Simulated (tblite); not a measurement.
# CH4BNO (SMILES [H]/N=C/OB): GFN1-xTB

What is the adiabatic ionisation energy of CH4BNO at GFN1-xTB? Input form: an ASE script.

Program for the calculation: tblite 0.8.0.

3 further runs of the same task are left out: 3 set aside as unsound or not needed.

**1. The molecule**

CH4BNO: 8 atoms, total charge 0, spin state singlet. SMILES: `[H]/N=C/OB`. The shape is built from the SMILES string. This is one conformer, not always the lowest. The run starts from this shape.

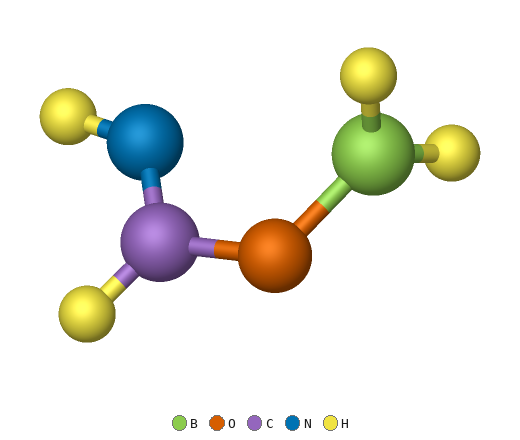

The structure, seen from a chosen angle (boron green, oxygen orange, carbon purple, nitrogen blue, hydrogen yellow).

**2. A geometry optimisation at GFN1-xTB**

Input file calc.py:

```python
# GFN1-xTB geometry optimisation with ASE
import json
import numpy as np
from ase import Atoms
from rdkit import Chem
from rdkit.Chem import AllChem
from tblite.ase import TBLite
from ase.units import Debye
from ase.optimize import BFGS

rdmol = Chem.AddHs(Chem.MolFromSmiles('BOC=N'))
AllChem.EmbedMolecule(rdmol, randomSeed=660)
system = Atoms([a.GetSymbol() for a in rdmol.GetAtoms()], positions=rdmol.GetConformer().GetPositions())
start = system.get_positions()

system.calc = TBLite(method="GFN1-xTB", verbosity=0)
opt = BFGS(system, trajectory="opt.traj", logfile="-")
done = opt.run(fmax=0.02, steps=300)
print("converged:", done, "after", opt.nsteps, "steps")
print(f"Potential energy: {system.get_potential_energy():.6f} eV")
print(f"Dipole: {np.linalg.norm(system.get_dipole_moment()) / Debye:.4f} D")
for a, q in zip(system, system.get_charges()):
    print(f"{a.symbol}{a.index + 1} {q:+.4f}")
print("Final positions (angstrom):")
for a in system:
    print(f"{a.symbol:<2} {a.x:12.6f} {a.y:12.6f} {a.z:12.6f}")
print(f"largest displacement {np.linalg.norm(system.positions - start, axis=1).max():.4f} angstrom")
json.dump(dict(energy=system.get_potential_energy(), forces=system.get_forces().tolist(), dipole=system.get_dipole_moment().tolist(), charges=system.get_charges().tolist(),
               symbols=system.get_chemical_symbols(), start=start.tolist(), final=system.positions.tolist(), success=bool(done)), open("results.json", "w"))
```

On the command line:

```sh
$ python calc.py
```

The log of the run:

```text
Step     Time          Energy          fmax
BFGS:    0 hh:mm:ss     -367.843443        2.526014
BFGS:    1 hh:mm:ss     -368.033631        1.514330
BFGS:    2 hh:mm:ss     -368.155127        1.750524
BFGS:    3 hh:mm:ss     -368.216204        0.888202
BFGS:    4 hh:mm:ss     -368.265434        0.713064
BFGS:    5 hh:mm:ss     -368.282258        0.454243
BFGS:    6 hh:mm:ss     -368.296826        0.313972
BFGS:    7 hh:mm:ss     -368.306299        0.278604
BFGS:    8 hh:mm:ss     -368.311160        0.222014
BFGS:    9 hh:mm:ss     -368.315054        0.216016
BFGS:   10 hh:mm:ss     -368.319506        0.251418
BFGS:   11 hh:mm:ss     -368.324308        0.309975
BFGS:   12 hh:mm:ss     -368.328846        0.254317
BFGS:   13 hh:mm:ss     -368.334320        0.284394
BFGS:   14 hh:mm:ss     -368.343927        0.380957
BFGS:   15 hh:mm:ss     -368.361931        0.777117
BFGS:   16 hh:mm:ss     -368.384943        1.099907
BFGS:   17 hh:mm:ss     -368.408197        0.946220
BFGS:   18 hh:mm:ss     -368.426622        0.378691
BFGS:   19 hh:mm:ss     -368.434190        0.329759
BFGS:   20 hh:mm:ss     -368.441355        0.373544
BFGS:   21 hh:mm:ss     -368.452393        0.603488
BFGS:   22 hh:mm:ss     -368.463115        0.272377
BFGS:   23 hh:mm:ss     -368.467244        0.237676
BFGS:   24 hh:mm:ss     -368.469764        0.143178
BFGS:   25 hh:mm:ss     -368.471812        0.184719
BFGS:   26 hh:mm:ss     -368.473612        0.205536
BFGS:   27 hh:mm:ss     -368.476347        0.176542
BFGS:   28 hh:mm:ss     -368.479364        0.146332
BFGS:   29 hh:mm:ss     -368.482904        0.128305
BFGS:   30 hh:mm:ss     -368.486839        0.192746
BFGS:   31 hh:mm:ss     -368.490139        0.244398
BFGS:   32 hh:mm:ss     -368.486310        0.672057
BFGS:   33 hh:mm:ss     -368.498348        0.241313
BFGS:   34 hh:mm:ss     -368.502690        0.145580
BFGS:   35 hh:mm:ss     -368.510948        0.144723
BFGS:   36 hh:mm:ss     -368.522054        0.511233
BFGS:   37 hh:mm:ss     -368.532552        0.360003
BFGS:   38 hh:mm:ss     -368.540444        0.358629
BFGS:   39 hh:mm:ss     -368.579504        0.415103
BFGS:   40 hh:mm:ss     -368.595495        0.618771
BFGS:   41 hh:mm:ss     -368.610942        0.480906
BFGS:   42 hh:mm:ss     -368.618914        0.306790
BFGS:   43 hh:mm:ss     -368.621912        0.288289
BFGS:   44 hh:mm:ss     -368.626023        0.235033
BFGS:   45 hh:mm:ss     -368.628222        0.164483
BFGS:   46 hh:mm:ss     -368.631127        0.152621
BFGS:   47 hh:mm:ss     -368.633529        0.180060
BFGS:   48 hh:mm:ss     -368.636503        0.169135
BFGS:   49 hh:mm:ss     -368.638880        0.140709
BFGS:   50 hh:mm:ss     -368.640844        0.188534
BFGS:   51 hh:mm:ss     -368.643199        0.175081
BFGS:   52 hh:mm:ss     -368.646655        0.183441
BFGS:   53 hh:mm:ss     -368.652760        0.235820
BFGS:   54 hh:mm:ss     -368.657853        0.297913
BFGS:   55 hh:mm:ss     -368.663569        0.402373
BFGS:   56 hh:mm:ss     -368.671450        0.305336
BFGS:   57 hh:mm:ss     -368.679108        0.264550
BFGS:   58 hh:mm:ss     -368.686144        0.230203
BFGS:   59 hh:mm:ss     -368.691363        0.185509
BFGS:   60 hh:mm:ss     -368.695000        0.159657
BFGS:   61 hh:mm:ss     -368.694182        0.229372
BFGS:   62 hh:mm:ss     -368.697473        0.167357
BFGS:   63 hh:mm:ss     -368.697931        0.143097
BFGS:   64 hh:mm:ss     -368.698583        0.072978
BFGS:   65 hh:mm:ss     -368.699105        0.067778
BFGS:   66 hh:mm:ss     -368.699192        0.018464
converged: True after 66 steps
Potential energy: -368.699192 eV
Dipole: 2.5523 D
B1 +0.4014
O2 -0.4097
C3 +0.4020
N4 -0.4421
H5 -0.0888
H6 -0.0853
H7 +0.0217
H8 +0.2009
Final positions (angstrom):
B      1.487247    -0.290860     0.059993
O      0.241233    -0.799993     0.276850
C     -0.939422    -0.191741     0.029549
N     -1.051604     1.059566    -0.020151
H      1.648244     0.740796    -0.505621
H      2.378115    -0.963995     0.445478
H     -1.754643    -0.918938    -0.089937
H     -2.009171     1.365165    -0.196161
largest displacement 0.9927 angstrom
```

Run time: 1.5 s. Hardware: 1 thread of Intel Xeon Platinum 8259CL at 2.50GHz (Skylake/Cascade Lake), shared host; peak memory 0.14 GiB.

Steps, from the record of the run:

| step | energy from the first frame kept (eV) | largest force (eV/Å) |
| --- | --- | --- |
| 0 | 0.0000 | 2.5260 |
| 3 | -0.3728 | 0.8882 |
| 6 | -0.4534 | 0.3140 |
| 9 | -0.4716 | 0.2160 |
| 12 | -0.4854 | 0.2543 |
| 15 | -0.5185 | 0.7771 |
| 18 | -0.5832 | 0.3787 |
| 21 | -0.6089 | 0.6035 |
| 24 | -0.6263 | 0.1432 |
| 27 | -0.6329 | 0.1765 |
| 30 | -0.6434 | 0.1927 |
| 33 | -0.6549 | 0.2413 |
| 36 | -0.6786 | 0.5112 |
| 39 | -0.7361 | 0.4151 |
| 42 | -0.7755 | 0.3068 |
| 45 | -0.7848 | 0.1645 |
| 48 | -0.7931 | 0.1691 |
| 51 | -0.7998 | 0.1751 |
| 54 | -0.8144 | 0.2979 |
| 57 | -0.8357 | 0.2645 |
| 60 | -0.8516 | 0.1597 |
| 63 | -0.8545 | 0.1431 |
| 66 | -0.8557 | 0.0185 |

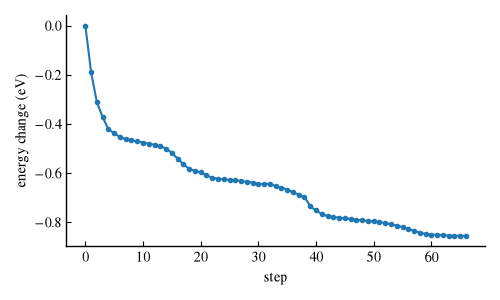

Energy along the run.

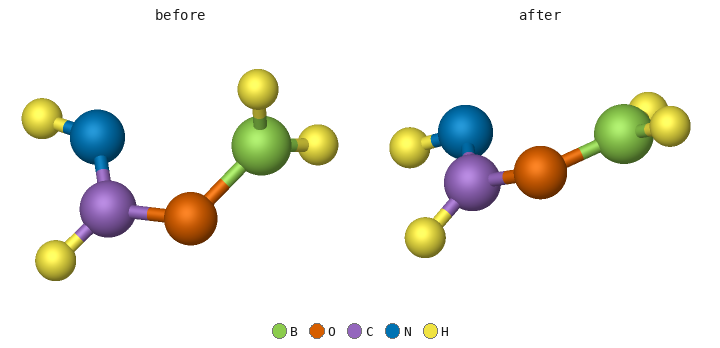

Before and after, at one scale.

After the run. Bond lengths: B1–O2 1.363 Å, O2–C3 1.351 Å, C3–N4 1.257 Å, B1–H5 1.187 Å, B1–H6 1.181 Å, C3–H7 1.099 Å, N4–H8 1.020 Å. Angles: B1–O2–C3 127.0°, O2–C3–N4 122.2°, O2–B1–H5 121.6°, O2–B1–H6 115.1°, O2–C3–H7 111.7°, N4–C3–H7 126.0°, C3–N4–H8 112.9°, H5–B1–H6 123.2°.

**3. The doublet cation at the same level**

Input file script.py:

```python
import json
import numpy as np
from ase import Atoms
from rdkit import Chem
from rdkit.Chem import AllChem
from tblite.ase import TBLite
from ase.units import kcal, mol as mol_
from ase.units import Debye
from ase.optimize import BFGS

rdmol = Chem.AddHs(Chem.MolFromSmiles('BOC=N'))
AllChem.EmbedMolecule(rdmol, randomSeed=428)
system = Atoms([a.GetSymbol() for a in rdmol.GetAtoms()], positions=rdmol.GetConformer().GetPositions())
start = system.get_positions()

system.calc = TBLite(method="GFN1-xTB", charge=1, multiplicity=2, verbosity=0)
opt = BFGS(system, trajectory="opt.traj", logfile="-")
done = opt.run(fmax=0.02, steps=300)
print("converged:", done, "after", opt.nsteps, "steps")
print(f"E: {system.get_potential_energy() / (kcal / mol_):.6f} kcal/mol")
print(f"Dipole: {np.linalg.norm(system.get_dipole_moment()) / Debye:.4f} D")
for a, q in zip(system, system.get_charges()):
    print(f"{a.symbol}{a.index + 1} {q:+.4f}")
print("Final positions (angstrom):")
for a in system:
    print(f"{a.symbol:<2} {a.x:12.6f} {a.y:12.6f} {a.z:12.6f}")
print(f"largest displacement {np.linalg.norm(system.positions - start, axis=1).max():.4f} angstrom")
json.dump(dict(energy=system.get_potential_energy(), forces=system.get_forces().tolist(), dipole=system.get_dipole_moment().tolist(), charges=system.get_charges().tolist(),
               symbols=system.get_chemical_symbols(), start=start.tolist(), final=system.positions.tolist(), success=bool(done)), open("results.json", "w"))
```

On the command line:

```sh
$ python script.py
```

The log of the run (excerpt; [...] marks lines left out):

```text
Step     Time          Energy          fmax
BFGS:    0 hh:mm:ss     -352.508229        3.862571
BFGS:    1 hh:mm:ss     -352.853798        1.507718
BFGS:    2 hh:mm:ss     -352.932522        1.438332
BFGS:    3 hh:mm:ss     -352.983344        0.814676
BFGS:    4 hh:mm:ss     -353.036609        0.773811
BFGS:    5 hh:mm:ss     -353.084948        0.810718
BFGS:    6 hh:mm:ss     -353.124795        0.549725
BFGS:    7 hh:mm:ss     -353.144426        0.510403
BFGS:    8 hh:mm:ss     -353.181718        0.551808
BFGS:    9 hh:mm:ss     -353.210747        0.628045
BFGS:   10 hh:mm:ss     -353.239370        0.603147
BFGS:   11 hh:mm:ss     -353.265087        0.465892
BFGS:   12 hh:mm:ss     -353.289253        0.441777
BFGS:   13 hh:mm:ss     -353.310193        0.496715
BFGS:   14 hh:mm:ss     -353.334082        0.538805
BFGS:   15 hh:mm:ss     -353.365001        0.616028
BFGS:   16 hh:mm:ss     -353.410770        0.854630
BFGS:   17 hh:mm:ss     -353.469818        0.968560
BFGS:   18 hh:mm:ss     -353.510981        0.787817
BFGS:   19 hh:mm:ss     -353.551040        0.644897
BFGS:   20 hh:mm:ss     -353.574440        0.481137
BFGS:   21 hh:mm:ss     -353.587288        0.479843
BFGS:   22 hh:mm:ss     -353.601627        0.315947
BFGS:   23 hh:mm:ss     -353.614049        0.204171
BFGS:   24 hh:mm:ss     -353.617589        0.208569
BFGS:   25 hh:mm:ss     -353.622590        0.292826
BFGS:   26 hh:mm:ss     -353.628121        0.304502
[... 11 lines of this table left out ...]
BFGS:   38 hh:mm:ss     -353.653052        0.213857
BFGS:   39 hh:mm:ss     -353.656647        0.215218
BFGS:   40 hh:mm:ss     -353.660584        0.200862
BFGS:   41 hh:mm:ss     -353.663650        0.118662
BFGS:   42 hh:mm:ss     -353.664854        0.080562
BFGS:   43 hh:mm:ss     -353.665293        0.070357
BFGS:   44 hh:mm:ss     -353.665662        0.072895
BFGS:   45 hh:mm:ss     -353.665989        0.064656
BFGS:   46 hh:mm:ss     -353.666255        0.031741
BFGS:   47 hh:mm:ss     -353.666378        0.028130
BFGS:   48 hh:mm:ss     -353.666434        0.024111
BFGS:   49 hh:mm:ss     -353.666488        0.022256
BFGS:   50 hh:mm:ss     -353.666581        0.016095
converged: True after 50 steps
E: -8155.745166 kcal/mol
Dipole: 1.8748 D
B1 +0.5051
O2 -0.3148
C3 +0.4498
N4 -0.2326
H5 +0.0917
H6 +0.0700
H7 +0.1373
H8 +0.2936
Final positions (angstrom):
B     -1.617498    -0.333563    -0.050922
O     -0.340588    -0.177851    -0.280960
C      0.947043    -0.021063    -0.031540
N      1.496317     1.107026    -0.012186
H     -2.371683    -0.149493    -0.957546
H     -2.074175    -0.677428     0.996527
H      1.501496    -0.972891     0.039433
H      2.459087     1.225263     0.297194
largest displacement 0.9487 angstrom
```

Wall time 1.2 s (1 thread of Intel Xeon Platinum 8259CL at 2.50GHz (Skylake/Cascade Lake), shared host); peak memory 0.14 GiB.

The path in brief:

| step | energy from the first frame kept (eV) | largest force (eV/Å) |
| --- | --- | --- |
| 0 | 0.0000 | 3.8626 |
| 3 | -0.4751 | 0.8147 |
| 6 | -0.6166 | 0.5497 |
| 9 | -0.7025 | 0.6280 |
| 12 | -0.7810 | 0.4418 |
| 15 | -0.8568 | 0.6160 |
| 18 | -1.0028 | 0.7878 |
| 21 | -1.0791 | 0.4798 |
| 24 | -1.1094 | 0.2086 |
| 27 | -1.1273 | 0.2492 |
| 30 | -1.1336 | 0.1165 |
| 33 | -1.1363 | 0.1254 |
| 36 | -1.1401 | 0.1337 |
| 39 | -1.1484 | 0.2152 |
| 42 | -1.1566 | 0.0806 |
| 45 | -1.1578 | 0.0647 |
| 48 | -1.1582 | 0.0241 |
| 50 | -1.1584 | 0.0161 |

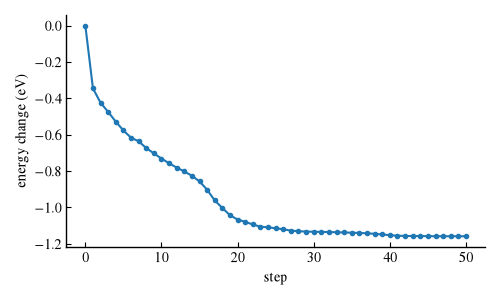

Energy along the run.

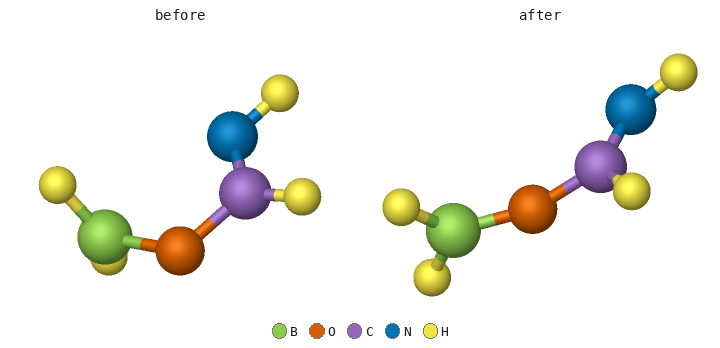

Before and after, at one scale.

After the run. Bond lengths: B1–O2 1.307 Å, O2–C3 1.321 Å, C3–N4 1.255 Å, B1–H5 1.194 Å, B1–H6 1.193 Å, C3–H7 1.104 Å, N4–H8 1.018 Å. Angles: B1–O2–C3 159.0°, O2–C3–N4 122.4°, O2–B1–H5 117.7°, O2–B1–H6 124.3°, O2–C3–H7 113.5°, N4–C3–H7 123.7°, C3–N4–H8 121.5°, H5–B1–H6 118.0°.

**4. Summary of results**

Level: GFN1-xTB.

| quantity | value |
| --- | --- |
| first shape: total energy at the end | -13.54945 Eh |
| first shape: dipole moment | 2.55 D |
| doublet cation: total energy at the end | -12.99701 Eh |
| adiabatic ionisation energy (to the doublet cation, no zero-point term) | 15.033 eV |

In words: xTB total energies overstate such differences by several eV unless an empirical shift is taken off; none is applied here. The adiabatic ionisation energy (to the doublet cation, no zero-point term) is 15.03 eV (1450 kJ/mol). The optimisation (first shape) took 66 steps and changed the energy by -0.856 eV. Mulliken charges (first shape) run from -0.44 on N4 to +0.40 on C3. The optimisation (doublet cation) took 50 steps and changed the energy by -1.158 eV. Mulliken charges (doublet cation) run from -0.31 on O2 to +0.51 on B1.
